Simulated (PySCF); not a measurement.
## CHGaO2: geometry relaxation

- system: CHGaO2
- method: PBE0-D3(BJ)/def2-TZVPD geometry optimisation, gas phase (PySCF 2.14.0)

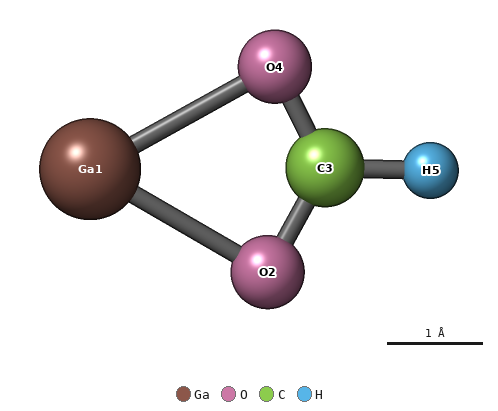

**Figure 1.** The starting structure (ball-and-stick view, seen on its broad side; atoms are numbered from 1 in the order of the input). Sticks mark near contacts.

### Input file
```
{"job": {"xc": "PBE0", "basis": "def2-TZVPD", "d3": "d3bj", "grid": 3, "kind": "geom", "shake": 0.01}, "charge": 0, "multiplicity": 1, "parts": [{"atoms": "0-0", "charge": 1, "multiplicity": 1}, {"atoms": "1-4", "charge": -1, "multiplicity": 1}]}
Ga     0.266025     0.210832     0.290241
O      2.261611     0.896408    -0.265822
C      1.828722     2.072950    -0.248784
O      0.703431     2.379203     0.028979
H      2.557647     2.885419    -0.482259
```

The first line tells a small driver script what to run in PySCF; the rest is the geometry in Å.

Hardware: 1 CPU thread, shared host.

Run as:
```bash
OMP_NUM_THREADS=1 python <driver script> task.json out
```

### Log
```
step   0  E = -2113.68408092  max force = 0.077084
step   1  E = -2113.68786285  max force = 0.010596
step   2  E = -2113.68804834  max force = 0.011793
step   3  E = -2113.68870782  max force = 0.003991
step   4  E = -2113.68887301  max force = 0.000976
step   5  E = -2113.68893058  max force = 0.001194
step   6  E = -2113.68894396  max force = 0.000666
step   7  E = -2113.68894941  max force = 0.000473
step   8  E = -2113.68895532  max force = 0.000844
step   9  E = -2113.68896205  max force = 0.000732
step  10  E = -2113.68896278  max force = 0.000294
optimisation converged
```

### Trajectory as extended XYZ (Å, eV, eV/Å), 11 frames, from step=0 to step=10
```
5
Properties=species:S:1:pos:R:3:forces:R:3 step=0 energy=-57516.27345
Ga    0.2660    0.2108    0.2902    0.3315   0.1957  -0.0914
O     2.2616    0.8964   -0.2658   -0.2837  -0.9659   0.0645
C     1.8287    2.0730   -0.2488    3.9638   0.3917  -0.8439
O     0.7034    2.3792    0.0290   -3.8965   0.6061   0.9045
H     2.5577    2.8854   -0.4823   -0.1151  -0.2275  -0.0337
5
Properties=species:S:1:pos:R:3:forces:R:3 step=1 energy=-57516.37636
Ga    0.5792    0.3477    0.9028   -0.0547   0.0147  -0.0944
O     2.2011    0.8653   -0.3506    0.2978   0.0969   0.1476
C     1.7818    2.0566   -0.4002   -0.1844  -0.5448  -0.3698
O     0.6355    2.3418    0.0019   -0.2371   0.2741   0.3396
H     2.4199    2.8333   -0.8317    0.1784   0.1591  -0.0230
5
Properties=species:S:1:pos:R:3:forces:R:3 step=2 energy=-57516.38141
Ga    0.5643    0.3408    0.8743   -0.0721  -0.0299   0.0138
O     2.2343    0.8748   -0.3160   -0.2958   0.0388  -0.0955
C     1.7619    2.0412   -0.4264    0.6064   0.2883   0.4414
O     0.6481    2.3642    0.0432   -0.1452  -0.2766  -0.0798
H     2.4089    2.8236   -0.8528   -0.0933  -0.0205  -0.2800
5
Properties=species:S:1:pos:R:3:forces:R:3 step=3 energy=-57516.39936
Ga    0.5532    0.3329    0.8657   -0.0500   0.0064  -0.0187
O     2.2333    0.8778   -0.3074   -0.0483   0.0803  -0.0122
C     1.7757    2.0502   -0.4074    0.2052   0.0318   0.0676
O     0.6518    2.3589    0.0510   -0.0277  -0.0682   0.0213
H     2.4035    2.8249   -0.8797   -0.0793  -0.0503  -0.0580
5
Properties=species:S:1:pos:R:3:forces:R:3 step=4 energy=-57516.40385
Ga    0.5379    0.3259    0.8461   -0.0348   0.0207  -0.0151
O     2.2443    0.8849   -0.2886    0.0403   0.0502   0.0115
C     1.7847    2.0543   -0.3957    0.0069  -0.0493  -0.0498
O     0.6621    2.3603    0.0708    0.0107  -0.0096   0.0451
H     2.3886    2.8193   -0.9103   -0.0231  -0.0119   0.0084
5
Properties=species:S:1:pos:R:3:forces:R:3 step=5 energy=-57516.40542
Ga    0.5246    0.3215    0.8281   -0.0193   0.0272  -0.0048
O     2.2567    0.8916   -0.2711    0.0614   0.0175  -0.0106
C     1.7895    2.0555   -0.3908   -0.0417  -0.0531  -0.0233
O     0.6721    2.3617    0.0901    0.0021   0.0087   0.0217
H     2.3747    2.8143   -0.9341   -0.0024  -0.0002   0.0170
5
Properties=species:S:1:pos:R:3:forces:R:3 step=6 energy=-57516.40578
Ga    0.5195    0.3218    0.8202   -0.0181   0.0153   0.0070
O     2.2647    0.8944   -0.2654    0.0150   0.0092  -0.0014
C     1.7904    2.0544   -0.3888    0.0026  -0.0055  -0.0342
O     0.6755    2.3620    0.0980   -0.0071  -0.0277   0.0200
H     2.3674    2.8120   -0.9417    0.0077   0.0087   0.0087
5
Properties=species:S:1:pos:R:3:forces:R:3 step=7 energy=-57516.40593
Ga    0.5170    0.3223    0.8186   -0.0103   0.0143   0.0067
O     2.2681    0.8958   -0.2641    0.0114   0.0104  -0.0222
C     1.7906    2.0539   -0.3901    0.0239  -0.0152   0.0156
O     0.6766    2.3593    0.1009   -0.0243  -0.0112   0.0014
H     2.3652    2.8134   -0.9431   -0.0007   0.0016  -0.0016
5
Properties=species:S:1:pos:R:3:forces:R:3 step=8 energy=-57516.40609
Ga    0.5163    0.3240    0.8195   -0.0072   0.0066   0.0067
O     2.2711    0.8964   -0.2665   -0.0060   0.0144  -0.0174
C     1.7907    2.0530   -0.3906    0.0434  -0.0104   0.0162
O     0.6756    2.3556    0.1007   -0.0275  -0.0120   0.0004
H     2.3639    2.8157   -0.9407   -0.0027   0.0013  -0.0059
5
Properties=species:S:1:pos:R:3:forces:R:3 step=9 energy=-57516.40627
Ga    0.5157    0.3267    0.8222   -0.0007  -0.0040   0.0030
O     2.2760    0.8976   -0.2723   -0.0136   0.0136  -0.0049
C     1.7914    2.0520   -0.3912    0.0377  -0.0105   0.0054
O     0.6727    2.3473    0.0990   -0.0196   0.0002   0.0006
H     2.3617    2.8211   -0.9354   -0.0038   0.0006  -0.0041
5
Properties=species:S:1:pos:R:3:forces:R:3 step=10 energy=-57516.40629
Ga    0.5162    0.3266    0.8229    0.0008  -0.0028   0.0004
O     2.2768    0.8981   -0.2738   -0.0052   0.0065   0.0001
C     1.7917    2.0520   -0.3910    0.0151  -0.0071  -0.0009
O     0.6716    2.3453    0.0982   -0.0090   0.0027   0.0013
H     2.3612    2.8227   -0.9340   -0.0017   0.0008  -0.0008
```

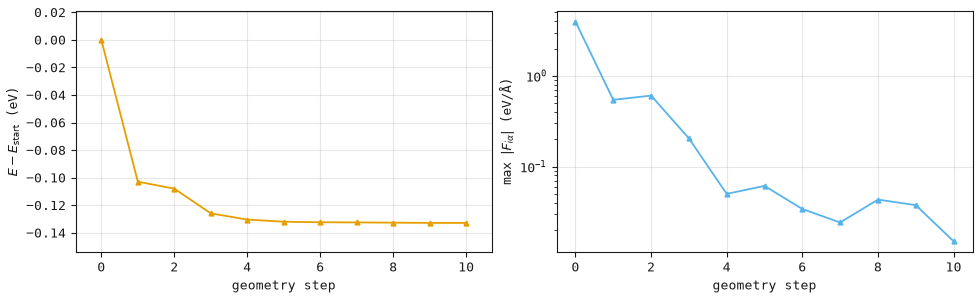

**Figure 2.** Progress of the relaxation, step by step (steps are counted from 0).

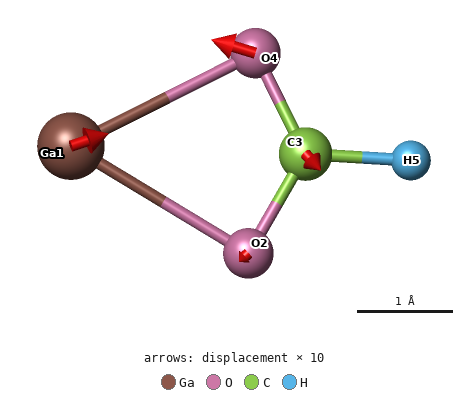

**Figure 3.** The starting structure with the displacements as red arrows, magnified 10 times (ball-and-stick view, seen at a tilt). The two geometries are laid on each other by the best rigid fit. After 10 geometry steps the energy has fallen by 0.133 eV. The largest force component goes from 4 to 0.015 eV/Å. The atom that moves furthest after the best rigid fit is O4 (0.049 Å). Largest moves by element: O 0.049 Å, Ga 0.043 Å, C 0.026 Å, H 0.003 Å. Among the contacts that change: Ga1–O4 2.227 → 2.151 Å, C3–O4 1.199 → 1.257 Å, Ga1–O2 2.182 → 2.152 Å, C3–H5 1.116 → 1.101 Å. Among the angles that change: O2–C3–O4 124.5° → 121.4°, O2–Ga1–O4 59.0° → 61.3°, O2–C3–H5 117.0° → 119.3°. (Atoms are counted from 1 in the order of the input.)

### Key numbers

```json
{"quantity": "outcome", "value": "converged"}
{"quantity": "total energy", "value": "−2113.688963 hartree"}
{"quantity": "dipole moment", "value": "0.32 D"}
{"quantity": "point group", "value": "C2v"}
{"quantity": "wall time", "value": "3.3 min"}
{"quantity": "peak memory", "value": "0.69 GiB"}
```

Hardware used: one thread of Arm Neoverse N1. The machine was shared with other jobs.
